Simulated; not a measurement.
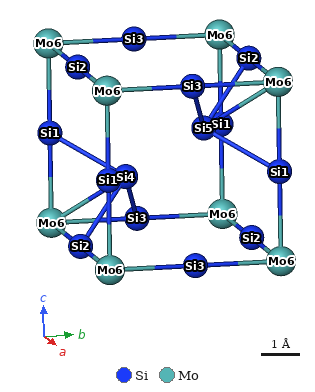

This is the input geometry for a relaxation of solid Si₅Mo (a generated structure, set up in R-3m). The picture is a ball-and-stick view of the cell of the calculation, seen slightly off an axis.

These are results of an electronic-structure code, DFT PBE, scalar-relativistic, plane waves, PAW, not measurements.

Input file:
```yaml
crystal:
  lattice:
    - [3.5971979622, 2.0768432118, 2.7187471685]
    - [-3.5971979622, 2.0768432118, 2.7187471685]
    - [0.0, -4.1536864236, 2.7187471685]
  atoms:
    - { symbol: Si, position: [0.0, 0.0, 0.5] }
    - { symbol: Si, position: [0.5, 0.0, 0.0] }
    - { symbol: Si, position: [0.0, 0.5, 0.0] }
    - { symbol: Si, position: [0.3277159709, 0.3277159709, 0.3277159709] }
    - { symbol: Si, position: [0.6722840291, 0.6722840291, 0.6722840291] }
    - { symbol: Mo, position: [0.0, 0.0, 0.0] }
basis:
  ecutwfc: 420
kpoints:
  mp_grid: { grid: [12, 12, 12] }
hamiltonian:
  xc: pbe
scf:
  occupations: { method: gaussian, width: 0.1 }
output:
  forces: true
  stress: true
  eigenvalues: true
relax:
  adjacent_minimum: "off"
  f_tol: 0.01
  max_steps: 80
  cell: { stress_tol: 0.05 }
```

Run as
```bash
dft run input.yaml --threads 1 --pin off --max-ram 2560MiB --backend cpu --events-out ev --progress --plain --runs-dir out
```

> What does the optimiser find from here?

The energy falls by 61.0 meV per atom in 11 accepted moves (12 points after the start). Largest force component: 0.061 eV/Å at the start, 0.0049 eV/Å at the end. Pressure: −0.12 GPa at the start and 0.00 GPa at the end. At 1 point the geometry stayed and the basis and grid were re-selected for the new cell (energy shift of 0.2 meV per atom at most each time). The largest moves relative to the cell, 0.13 Å, are those of Si4 and Si5. Si5 goes along [−1 −1 −1]. Mo stays in place. The volume changes by −4.8 %, with a = b = c 4.964 → 4.955 Å (−0.2 %), α 92.9° → 99.5°, β 92.9° → 99.5°, γ 92.9° → 99.5°. Some distances before and after: Si4–Si5 2.810 → 2.164 Å, Si4–Mo6 2.673 → 2.433 Å, Si1–Si4 2.457 → 2.521 Å, Si1–Mo6 2.482 → 2.478 Å. New near contacts form: Si4–Si5 (2.81 → 2.16 Å). Bond angles that change, for instance: Si4–Si2–Mo6 65.5° → 58.2°, Si4–Si2–Mo6 114.5° → 121.8°, Si1–Si5–Si2 94.1° → 97.2°. The space group stays R-3m (No. 166).

Step by step:

```
step  E − E(0), meV/atom  largest force component, eV/Å  pressure, GPa  volume, Å³/atom                      note
   0                0.00                         0.0606          -0.12           20.311                          
   1               -0.21                         0.0454           0.04           20.232                          
   2               -0.39                         0.0418          -0.21           20.192                          
   3               -0.49                         0.0173          -0.08           20.155                          
   4               -0.55                         0.0071           0.02           20.112                          
   5               -0.60                         0.0180           0.04           20.066                          
   6               -1.01                         0.0589           0.02           19.977                          
   7              -28.86                         0.4099          -1.06           19.535                          
   8              -29.34                         2.8895           2.02           18.998                          
   9              -52.32                         0.9872          -0.15           19.500                          
  10              -60.61                         0.1758           0.39           19.269                          
  11              -60.86                         0.0047          -0.01           19.343                          
  12              -61.04                         0.0049           0.00           19.343  same geometry, new basis
```

Final geometry:

```xyz
6
Lattice="3.7811 2.1830 2.3434 -3.7811 2.1830 2.3434 0.0000 -4.3660 2.3434" Properties=species:S:1:pos:R:3 pbc="T T T"
Si    0.0000   -2.1830    1.1717
Si    1.8905    1.0915    1.1717
Si   -1.8905    1.0915    1.1717
Si    0.0000    0.0000    2.4331
Si    0.0000    0.0000    4.5972
Mo    0.0000    0.0000    0.0000
```

After the run, drawn alike:

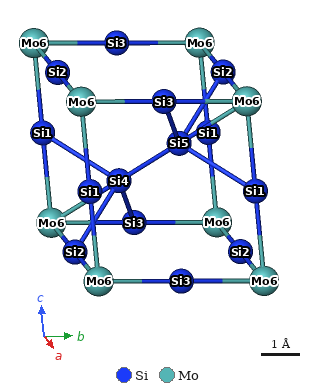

Timing: the PBE cell relaxation behind this (6 atoms in its input) needed 6.4 min of wall time on one thread of Intel Xeon at 2.7 GHz, with a peak memory of 0.74 GiB. The host was shared, and the program was a development build.
